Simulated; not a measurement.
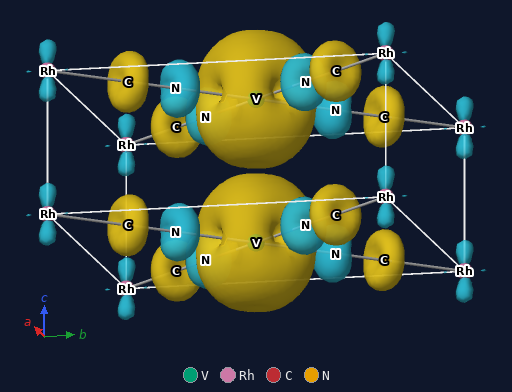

VRhC₄N₄. Isosurfaces of the spin density (up minus down) at +0.02 (yellow) and −0.02 e/Å³ (cyan), seen at an oblique angle. Sticks mark near contacts.

Space group P4/mmm; a structure generated by program, which may or may not match a known phase; spin-polarised.

All numbers below come from DFT PBE, scalar-relativistic, plane waves, PAW.

The density is the valence pseudo-density of a PAW calculation; it isn't the true density close to the nuclei.

```xyz
10
Lattice="7.2177 0.0000 0.0000 0.0000 7.2177 0.0000 0.0000 0.0000 3.0591" Properties=species:S:1:pos:R:3 pbc="T T T"
V     3.6088    3.6088    0.0000
Rh    0.0000    0.0000    0.0000
C     1.3911    5.8266    0.0000
C     5.8266    1.3911    0.0000
C     1.3911    1.3911    0.0000
C     5.8266    5.8266    0.0000
N     2.2238    4.9938    0.0000
N     4.9938    2.2238    0.0000
N     2.2238    2.2238    0.0000
N     4.9938    4.9938    0.0000
```

Q: Where is the spin, and how is it ordered?

A: The largest spin moments sit on V: +0.9 μB in one cell of 10 atoms: parallel main moments, as they must be, since the calculation's own cell holds one magnetic site. The cell of the calculation (10 atoms) carries 1.3 μB of net spin moment.

Run time: the PBE cell relaxation behind this (10 atoms in its input) took 13 min of wall time on one thread of Intel Xeon Platinum 8488C (Sapphire Rapids), with a peak memory of 1 GiB. Command: `dft run input.yaml --threads 1 --pin off --max-ram 2560MiB --backend cpu --events-out ev --progress --plain --runs-dir out`. The host was shared, so the time is rough. The program was a development build.
